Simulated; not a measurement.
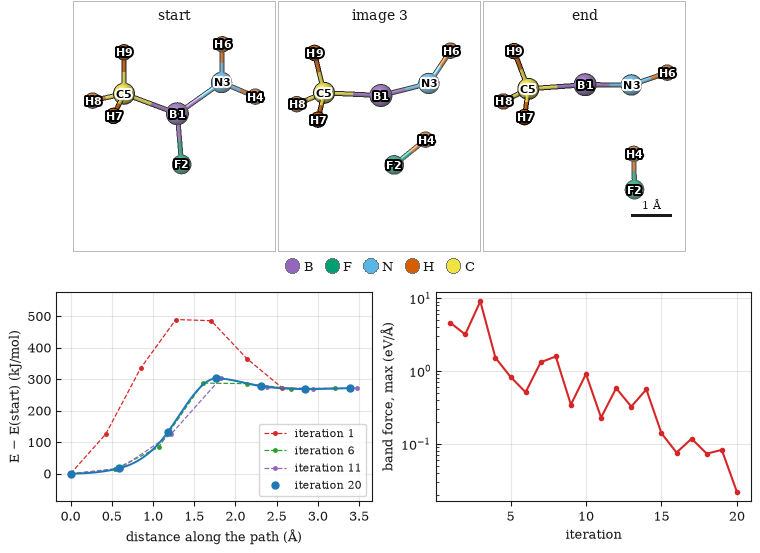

NEB run on CH5BFN. Images are numbered from 0 (start) to 6 (end). The plot follows the band through its iterations. The picture is a ball-and-stick view, seen at a tilt.

Level of theory: RKS PBE0-D4/def2-SVP. Settings: 5 movable images; climbing image.

### Judge this run.

The run is converged, with reservations. The band converged in 20 iterations. The largest component of the band force went from 4.6 to 0.022 eV/Å. The climbing image converged on the top of the path. The largest force component is 0.27 eV/Å at the start and 0.40 eV/Å at the end; unless such forces sit on atoms held in place, that end is no minimum, and the barrier measured from it can be far off. The first iteration put the highest image at 489.6 kJ/mol. Forward barrier 302.6 kJ/mol, backward barrier 30.8 kJ/mol, with image 3 at the top; the reaction energy is +271.8 kJ/mol.

Cost: 2.6 min on 2 threads of Arm Neoverse V1 (shared host).
